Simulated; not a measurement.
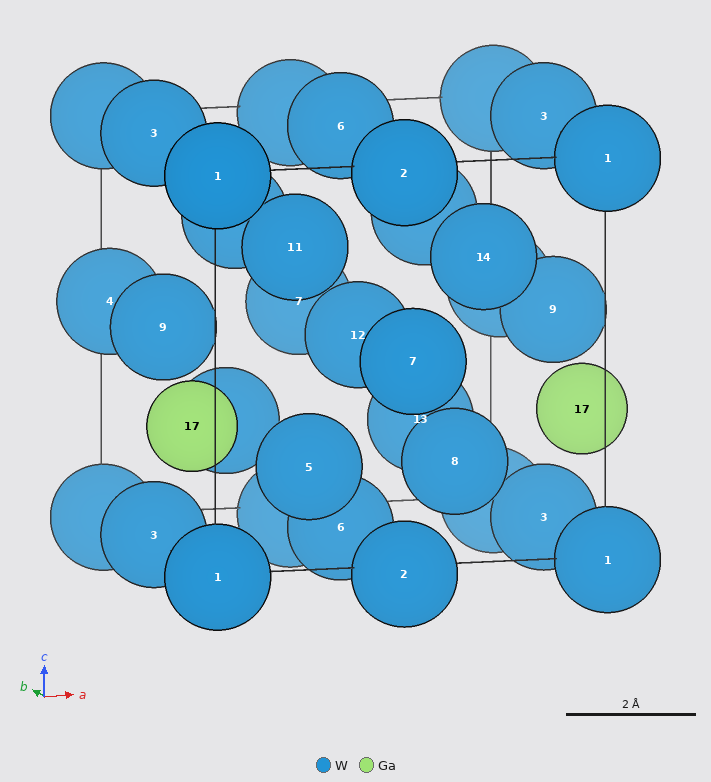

Fig. 1: The input geometry (spheres-only view of the cell of the calculation, seen slightly off an axis; atoms are numbered from 1 in the order of the input). An atom can appear more than once, as a periodic image.

Molecular dynamics, with input and output: GaW₁₆ (part 1 of 4)

The run: molecular dynamics of GaW₁₆ (defect cell, 17 atoms in the cell). Method and program: DFT PBE, scalar-relativistic, plane waves, PAW, PAW set soft_1, no spin polarisation.

It belongs to a series of runs on one base structure; here: dynamics from the last frame of the run before. Figures and captions count atoms from 1; the log counts them from 0 in places.

### The input
```yaml
crystal:
  lattice:
    - [6.32, 0.0, 0.0]
    - [0.0, 6.32, 0.0]
    - [0.0, 0.0, 6.32]
  atoms:
    - { symbol: W, position: [0.00731088, 0.00410626, -0.0088234] }
    - { symbol: W, position: [0.48692024, 0.00537129, -0.02208266] }
    - { symbol: W, position: [-0.00568994, 0.51838969, 0.02110949] }
    - { symbol: W, position: [0.0048973, -0.05961894, 0.53855937] }
    - { symbol: W, position: [0.31797861, 0.26378862, 0.21434992] }
    - { symbol: W, position: [0.47633076, 0.52917161, 0.01739793] }
    - { symbol: W, position: [0.51070134, 0.01090328, 0.50564894] }
    - { symbol: W, position: [0.68699702, 0.2484298, 0.21373504] }
    - { symbol: W, position: [0.02316207, 0.53343553, 0.53475538] }
    - { symbol: W, position: [0.25247914, 0.76593005, 0.25706551] }
    - { symbol: W, position: [0.27901992, 0.25482432, 0.76419777] }
    - { symbol: W, position: [0.51421494, 0.50529221, 0.49829218] }
    - { symbol: W, position: [0.75012701, 0.76335472, 0.23909374] }
    - { symbol: W, position: [0.76209258, 0.25182469, 0.71996732] }
    - { symbol: W, position: [0.27054345, 0.7526366, 0.76907055] }
    - { symbol: W, position: [0.75851794, 0.75942071, 0.75549604] }
    - { symbol: Ga, position: [0.00957044, 0.23555371, 0.33274011] }
basis:
  ecutwfc: 420.0
kpoints:
  mp_grid: { grid: [3, 3, 3] }
hamiltonian:
  xc: pbe
  pseudopotentials: { kind: paw, paw: { folder: soft_1 } }
scf:
  occupations: { method: fermi_dirac, width: 0.15 }
  lower_state_search: "off"
md:
  timestep: 3
  n_steps: 190
  ensemble: nvt_langevin
  temperature: 2100.0
  initial_velocities: maxwell_boltzmann
  seed: 96376
  friction: 0.01
```

Launched with:
```bash
dft run input.yaml --threads 4 --pin off --max-ram 10240MiB --backend cpu --events-out ev --progress --plain --runs-dir out
```

### Output
```
Warning: md: disabling space-group detection — thermal motion breaks the input geometry's symmetry, so no spatial operation reduces the k-mesh or symmetrises the density; time reversal is kept, so that k and −k are solved as one point where they differ and the mesh holds both, and exact exchange and, on two spinor components, a DFT+U term hold to it where the run has them: on two components no moment then forms, and a state that bears one, which a typed moment (crystal.atoms[].spin; refused beside efield: under a hybrid functional) reaches, can lie lower, under hf by electronvolts; crystal.symmetry.detect: false (a key that needs symmetry detection or time reversal refuses this as the deck is read) with time_reversal: false beside it drops time reversal too
band count auto-derived: 145 (N_el = 237.0; filled up to band 119; 143 by the electrons, moments and atoms)
Engine: dft, aarch64-unknown-linux-gnu
Pseudopotentials: kind: paw
Pseudopotential: W, paw, valence charge 14, recommended cutoff 420 eV (normal), [file]
Pseudopotential: Ga, paw, valence charge 13, recommended cutoff 420 eV (normal), [file]
Functional definition: PBE
  parameter kappa = 0.804
  parameter beta = 0.06672455060314922
  exchange = pbe_x(kappa = kappa, mu = beta*pi^2/3)
  correlation = pbe_c(beta = beta)
Crystal: 17 atoms, lattice volume = 252.436 Å³
Basis set: ecut = 420 eV, 4945 PW (Γ), exchange–correlation on 90×90×90 points (8 copies of the dense FFT grid, shifted against one another)
Bands: 145, of which v1, the nominal top of the filled ones, is band 119 counted from 1 (118 counted from 0)
Symmetry: 1 space group operations
k-points: 14 of 27 (time reversal used)
Non-local potential: W, projectors of the file, l = 0: 3, l = 1: 2, l = 2: 2, l = 3: 1
Non-local potential: Ga, projectors of the file, l = 0: 2, l = 1: 2, l = 2: 3, l = 3: 1
PAW form: soft (Blöchl's): semilocal exchange-correlation on the pseudo side does not see the compensation charge
PAW one-centre angular grid: W, 590 points (default); XC on 64 Gauss nodes
PAW one-centre angular grid: Ga, 590 points (default); XC on 64 Gauss nodes
Initial density: superposition of atomic densities (chi_scale 0.1, normalization cell, long waves kept (reshape's long-wave potential 0.04 eV rms))
Initial wavefunctions: pseudopotential atomic-orbital guess
Functional: x = pbe(κ = 0.804, μ = 0.2195149727645171), c = pbe(β = 0.06672455060314922)
SCF iter   1: F=—  HF=-169949.037274 eV  |F-HF|=—  |Δ(HF+E_count)|=         —  Δρ=7.40e-2  dr2=2.91e1  ethr=3.10e-3  ⟨swp⟩=5.0  Hψ=6203  notcnv=0
preconditioner: auto → Kerker (q_TF=auto, 2.700 Å⁻¹)  [metal: Δε(μ)=0.034 eV  Ē_g=7.279 eV  σ=0.150 eV  W_gap=0.06  n_scr=80 (ndim 8)  ℏωp=24.4 eV  f_vac=0.000  D(μ)=9.28/eV (n_scr^D=80)]
SCF iter   2: F=—  HF=-169945.489490 eV  |F-HF|=—  |Δ(HF+E_count)|=    3.55e0  Δρ=4.40e-2  dr2=1.05e1  ethr=3.10e-3  ⟨swp⟩=2.0  Hψ=3472  notcnv=0
SCF iter   3: F=—  HF=-169943.678016 eV  |F-HF|=—  |Δ(HF+E_count)|=    1.81e0  Δρ=9.42e-3  dr2=3.02e-1  ethr=3.10e-3  ⟨swp⟩=3.1  Hψ=3537  notcnv=0
SCF iter   4: F=—  HF=-169943.505113 eV  |F-HF|=—  |Δ(HF+E_count)|=   1.73e-1  Δρ=3.97e-3  dr2=5.37e-2  ethr=1.27e-4  ⟨swp⟩=2.0  Hψ=3427  notcnv=0
SCF iter   5: F=—  HF=-169943.498115 eV  |F-HF|=—  |Δ(HF+E_count)|=   7.00e-3  Δρ=7.66e-4  dr2=5.82e-3  ethr=2.27e-5  ⟨swp⟩=2.0  Hψ=2802  notcnv=0
SCF iter   6: F=—  HF=-169943.497153 eV  |F-HF|=—  |Δ(HF+E_count)|=   9.62e-4  Δρ=2.28e-4  dr2=1.67e-4  ethr=2.46e-6  ⟨swp⟩=2.0  Hψ=2804  notcnv=0
SCF iter   7: F=—  HF=-169943.497111 eV  |F-HF|=—  |Δ(HF+E_count)|=   4.22e-5  Δρ=5.67e-5  dr2=9.87e-6  ethr=7.03e-8  ⟨swp⟩=2.0  Hψ=2803  notcnv=0
SCF iter   8: F=—  HF=-169943.496972 eV  |F-HF|=—  |Δ(HF+E_count)|=   1.38e-4  Δρ=1.02e-5  dr2=5.42e-7  ethr=4.16e-9  ⟨swp⟩=2.0  Hψ=2806  notcnv=0
SCF iter   9: F=—  HF=-169943.496972 eV  |F-HF|=—  |Δ(HF+E_count)|=   5.70e-8  Δρ=3.19e-6  dr2=1.33e-8  ethr=7.17e-12  ⟨swp⟩=3.0  Hψ=7795  notcnv=0
SCF iter  10: F=-169943.496972 eV  HF=-169943.496972 eV  |F-HF|=6.98e-10  |Δ(HF+E_count)|=   7.71e-9  Δρ=5.80e-7  dr2=1.25e-9  ethr=5.60e-12  ⟨swp⟩=3.6  Hψ=4892  notcnv=0
SCF 1 converged in 10 iterations: F = -169943.496972 eV  dr2 = 1.25e-9
  greatest PAW one-centre occupation: 0.999 electrons in one spin orbital (limit 2), on the W atom at site 1 (counted from 0), in its partial waves of l = 0
md step     0: t =     0.00 fs  T =  1976.5 K  F+E_penalty+E_count = -169943.49697237 eV  E_kin = 4.343136 eV  (10 SCF iters)
Initial density: handed on by an earlier stage of this run
Initial wavefunctions: those handed on with the density
iter 1 solved again at ethr=2.69e-5 eV; its pass at ethr=3.10e-3 eV (dr2=6.38e-2 eV) is discarded
SCF iter   1: F=—  HF=-169943.414496 eV  |F-HF|=—  |Δ(HF+E_count)|=         —  Δρ=3.85e-3  dr2=6.29e-2  ethr=2.69e-5  ⟨swp⟩=1.0  Hψ=9545  notcnv=0
preconditioner: auto → Kerker (q_TF=auto, 2.700 Å⁻¹)  [metal: Δε(μ)=0.028 eV  Ē_g=6.739 eV  σ=0.150 eV  W_gap=0.05  n_scr=80 (ndim 8)  ℏωp=24.4 eV  f_vac=0.000  D(μ)=9.06/eV (n_scr^D=80)]
SCF iter   2: F=—  HF=-169943.408137 eV  |F-HF|=—  |Δ(HF+E_count)|=   6.36e-3  Δρ=2.17e-3  dr2=2.16e-2  ethr=2.65e-5  ⟨swp⟩=1.0  Hψ=2030  notcnv=0
SCF iter   3: F=—  HF=-169943.404766 eV  |F-HF|=—  |Δ(HF+E_count)|=   3.37e-3  Δρ=2.65e-4  dr2=2.42e-4  ethr=9.13e-6  ⟨swp⟩=2.0  Hψ=2799  notcnv=0
SCF iter   4: F=—  HF=-169943.404768 eV  |F-HF|=—  |Δ(HF+E_count)|=   1.75e-6  Δρ=1.69e-4  dr2=4.78e-5  ethr=1.02e-7  ⟨swp⟩=2.0  Hψ=2810  notcnv=0
SCF iter   5: F=—  HF=-169943.404709 eV  |F-HF|=—  |Δ(HF+E_count)|=   5.90e-5  Δρ=3.86e-5  dr2=5.27e-6  ethr=2.02e-8  ⟨swp⟩=2.0  Hψ=2799  notcnv=0
SCF iter   6: F=—  HF=-169943.404571 eV  |F-HF|=—  |Δ(HF+E_count)|=   1.38e-4  Δρ=1.22e-5  dr2=5.81e-7  ethr=2.22e-9  ⟨swp⟩=2.0  Hψ=2775  notcnv=0
SCF iter   7: F=—  HF=-169943.404571 eV  |F-HF|=—  |Δ(HF+E_count)|=   7.90e-8  Δρ=2.36e-6  dr2=1.99e-8  ethr=2.45e-10  ⟨swp⟩=2.0  Hψ=2799  notcnv=0
SCF iter   8: F=-169943.404571 eV  HF=-169943.404571 eV  |F-HF|=4.07e-10  |Δ(HF+E_count)|=   3.20e-9  Δρ=5.77e-7  dr2=8.07e-10  ethr=7.17e-12  ⟨swp⟩=4.0  Hψ=5761  notcnv=0
SCF 2 converged in 8 iterations: F = -169943.404571 eV  dr2 = 8.07e-10
md step     1: t =     3.00 fs  T =  1978.0 K  F+E_penalty+E_count = -169943.40457102 eV  E_kin = 4.346568 eV  (8 SCF iters)
[... from here on the SCF iterations and repeated set-up lines of each step are left out, up to the last step ...]
md step     2: t =     6.00 fs  T =  2035.2 K  F+E_penalty+E_count = -169943.30059115 eV  E_kin = 4.472210 eV  (7 SCF iters)
md step     3: t =     9.00 fs  T =  2035.2 K  F+E_penalty+E_count = -169943.21205073 eV  E_kin = 4.472287 eV  (7 SCF iters)
md step     4: t =    12.00 fs  T =  2276.9 K  F+E_penalty+E_count = -169943.11365285 eV  E_kin = 5.003205 eV  (7 SCF iters)
md step     5: t =    15.00 fs  T =  2330.0 K  F+E_penalty+E_count = -169942.99180737 eV  E_kin = 5.119978 eV  (5 SCF iters)
md step     6: t =    18.00 fs  T =  2453.2 K  F+E_penalty+E_count = -169942.84993751 eV  E_kin = 5.390667 eV  (5 SCF iters)
md step     7: t =    21.00 fs  T =  2380.2 K  F+E_penalty+E_count = -169942.63901618 eV  E_kin = 5.230401 eV  (6 SCF iters)
md step     8: t =    24.00 fs  T =  2288.0 K  F+E_penalty+E_count = -169942.37555650 eV  E_kin = 5.027756 eV  (6 SCF iters)
md step     9: t =    27.00 fs  T =  1849.4 K  F+E_penalty+E_count = -169942.11843010 eV  E_kin = 4.063964 eV  (6 SCF iters)
md step    10: t =    30.00 fs  T =  1945.4 K  F+E_penalty+E_count = -169941.90465359 eV  E_kin = 4.274946 eV  (7 SCF iters)
md step    11: t =    33.00 fs  T =  1795.8 K  F+E_penalty+E_count = -169941.73722168 eV  E_kin = 3.946109 eV  (6 SCF iters)
md step    12: t =    36.00 fs  T =  1560.8 K  F+E_penalty+E_count = -169941.61711648 eV  E_kin = 3.429812 eV  (5 SCF iters)
md step    13: t =    39.00 fs  T =  1479.2 K  F+E_penalty+E_count = -169941.56658285 eV  E_kin = 3.250321 eV  (7 SCF iters)
md step    14: t =    42.00 fs  T =  1541.2 K  F+E_penalty+E_count = -169941.60835774 eV  E_kin = 3.386748 eV  (7 SCF iters)
md step    15: t =    45.00 fs  T =  1631.9 K  F+E_penalty+E_count = -169941.71632667 eV  E_kin = 3.585918 eV  (7 SCF iters)
md step    16: t =    48.00 fs  T =  1585.6 K  F+E_penalty+E_count = -169941.83365525 eV  E_kin = 3.484252 eV  (6 SCF iters)
md step    17: t =    51.00 fs  T =  1701.7 K  F+E_penalty+E_count = -169941.95337887 eV  E_kin = 3.739459 eV  (6 SCF iters)
md step    18: t =    54.00 fs  T =  1939.0 K  F+E_penalty+E_count = -169942.10826118 eV  E_kin = 4.260830 eV  (7 SCF iters)
md step    19: t =    57.00 fs  T =  2085.1 K  F+E_penalty+E_count = -169942.25243819 eV  E_kin = 4.581916 eV  (7 SCF iters)
md step    20: t =    60.00 fs  T =  2073.5 K  F+E_penalty+E_count = -169942.30106364 eV  E_kin = 4.556404 eV  (8 SCF iters)
md step    21: t =    63.00 fs  T =  2068.8 K  F+E_penalty+E_count = -169942.26735869 eV  E_kin = 4.546123 eV  (7 SCF iters)
md step    22: t =    66.00 fs  T =  2046.7 K  F+E_penalty+E_count = -169942.11893312 eV  E_kin = 4.497431 eV  (7 SCF iters)
md step    23: t =    69.00 fs  T =  1813.9 K  F+E_penalty+E_count = -169941.89199410 eV  E_kin = 3.985879 eV  (6 SCF iters)
md step    24: t =    72.00 fs  T =  1866.2 K  F+E_penalty+E_count = -169941.68473907 eV  E_kin = 4.100912 eV  (6 SCF iters)
md step    25: t =    75.00 fs  T =  1498.8 K  F+E_penalty+E_count = -169941.55762656 eV  E_kin = 3.293557 eV  (7 SCF iters)
md step    26: t =    78.00 fs  T =  1463.9 K  F+E_penalty+E_count = -169941.53692788 eV  E_kin = 3.216844 eV  (6 SCF iters)
md step    27: t =    81.00 fs  T =  1303.8 K  F+E_penalty+E_count = -169941.61120297 eV  E_kin = 2.865045 eV  (6 SCF iters)
md step    28: t =    84.00 fs  T =  1208.4 K  F+E_penalty+E_count = -169941.77446753 eV  E_kin = 2.655470 eV  (6 SCF iters)
md step    29: t =    87.00 fs  T =  1314.2 K  F+E_penalty+E_count = -169941.98406677 eV  E_kin = 2.887834 eV  (7 SCF iters)
md step    30: t =    90.00 fs  T =  1438.5 K  F+E_penalty+E_count = -169942.21742819 eV  E_kin = 3.161087 eV  (7 SCF iters)
md step    31: t =    93.00 fs  T =  1601.2 K  F+E_penalty+E_count = -169942.44650347 eV  E_kin = 3.518529 eV  (6 SCF iters)
md step    32: t =    96.00 fs  T =  1674.7 K  F+E_penalty+E_count = -169942.64601596 eV  E_kin = 3.679953 eV  (7 SCF iters)
md step    33: t =    99.00 fs  T =  1658.6 K  F+E_penalty+E_count = -169942.84280225 eV  E_kin = 3.644722 eV  (7 SCF iters)
md step    34: t =   102.00 fs  T =  1687.5 K  F+E_penalty+E_count = -169943.02897614 eV  E_kin = 3.708077 eV  (6 SCF iters)
md step    35: t =   105.00 fs  T =  2045.7 K  F+E_penalty+E_count = -169943.19561601 eV  E_kin = 4.495207 eV  (6 SCF iters)
md step    36: t =   108.00 fs  T =  2224.0 K  F+E_penalty+E_count = -169943.36063729 eV  E_kin = 4.887100 eV  (6 SCF iters)
md step    37: t =   111.00 fs  T =  1996.1 K  F+E_penalty+E_count = -169943.51888517 eV  E_kin = 4.386353 eV  (7 SCF iters)
md step    38: t =   114.00 fs  T =  2130.9 K  F+E_penalty+E_count = -169943.67293844 eV  E_kin = 4.682580 eV  (6 SCF iters)
md step    39: t =   117.00 fs  T =  2181.3 K  F+E_penalty+E_count = -169943.80765719 eV  E_kin = 4.793167 eV  (7 SCF iters)
md step    40: t =   120.00 fs  T =  2412.1 K  F+E_penalty+E_count = -169943.91105702 eV  E_kin = 5.300391 eV  (8 SCF iters)
md step    41: t =   123.00 fs  T =  2347.7 K  F+E_penalty+E_count = -169943.95313743 eV  E_kin = 5.158824 eV  (6 SCF iters)
md step    42: t =   126.00 fs  T =  2230.2 K  F+E_penalty+E_count = -169943.91459230 eV  E_kin = 4.900642 eV  (5 SCF iters)
md step    43: t =   129.00 fs  T =  2003.1 K  F+E_penalty+E_count = -169943.82943425 eV  E_kin = 4.401754 eV  (6 SCF iters)
md step    44: t =   132.00 fs  T =  1865.3 K  F+E_penalty+E_count = -169943.71614099 eV  E_kin = 4.098812 eV  (6 SCF iters)
md step    45: t =   135.00 fs  T =  1813.5 K  F+E_penalty+E_count = -169943.57892965 eV  E_kin = 3.984972 eV  (6 SCF iters)
md step    46: t =   138.00 fs  T =  1896.2 K  F+E_penalty+E_count = -169943.44853920 eV  E_kin = 4.166800 eV  (7 SCF iters)
md step    47: t =   141.00 fs  T =  1995.3 K  F+E_penalty+E_count = -169943.33880572 eV  E_kin = 4.384484 eV  (7 SCF iters)
md step    48: t =   144.00 fs  T =  2053.3 K  F+E_penalty+E_count = -169943.25514004 eV  E_kin = 4.511997 eV  (6 SCF iters)
md step    49: t =   147.00 fs  T =  2024.2 K  F+E_penalty+E_count = -169943.17995367 eV  E_kin = 4.448031 eV  (7 SCF iters)
md step    50: t =   150.00 fs  T =  1894.2 K  F+E_penalty+E_count = -169943.09679498 eV  E_kin = 4.162457 eV  (7 SCF iters)
md step    51: t =   153.00 fs  T =  1792.0 K  F+E_penalty+E_count = -169942.97232921 eV  E_kin = 3.937787 eV  (6 SCF iters)
md step    52: t =   156.00 fs  T =  1624.5 K  F+E_penalty+E_count = -169942.78859727 eV  E_kin = 3.569798 eV  (6 SCF iters)
md step    53: t =   159.00 fs  T =  1300.5 K  F+E_penalty+E_count = -169942.58385584 eV  E_kin = 2.857722 eV  (7 SCF iters)
md step    54: t =   162.00 fs  T =  1382.6 K  F+E_penalty+E_count = -169942.38189905 eV  E_kin = 3.038178 eV  (6 SCF iters)
md step    55: t =   165.00 fs  T =  1280.7 K  F+E_penalty+E_count = -169942.22528691 eV  E_kin = 2.814330 eV  (7 SCF iters)
md step    56: t =   168.00 fs  T =  1200.7 K  F+E_penalty+E_count = -169942.14028140 eV  E_kin = 2.638493 eV  (7 SCF iters)
md step    57: t =   171.00 fs  T =  1117.0 K  F+E_penalty+E_count = -169942.11011692 eV  E_kin = 2.454567 eV  (6 SCF iters)
md step    58: t =   174.00 fs  T =  1007.5 K  F+E_penalty+E_count = -169942.13407061 eV  E_kin = 2.213867 eV  (6 SCF iters)
md step    59: t =   177.00 fs  T =   914.1 K  F+E_penalty+E_count = -169942.18094142 eV  E_kin = 2.008736 eV  (7 SCF iters)
md step    60: t =   180.00 fs  T =  1049.1 K  F+E_penalty+E_count = -169942.25545360 eV  E_kin = 2.305390 eV  (7 SCF iters)
```

Run time: the PBE dynamics run behind this (17 atoms in its input) took 51 min (wall time) on 4 threads of Arm Neoverse V1, with a peak memory of 1.6 GiB. The host was shared with other jobs. The program was a development build.
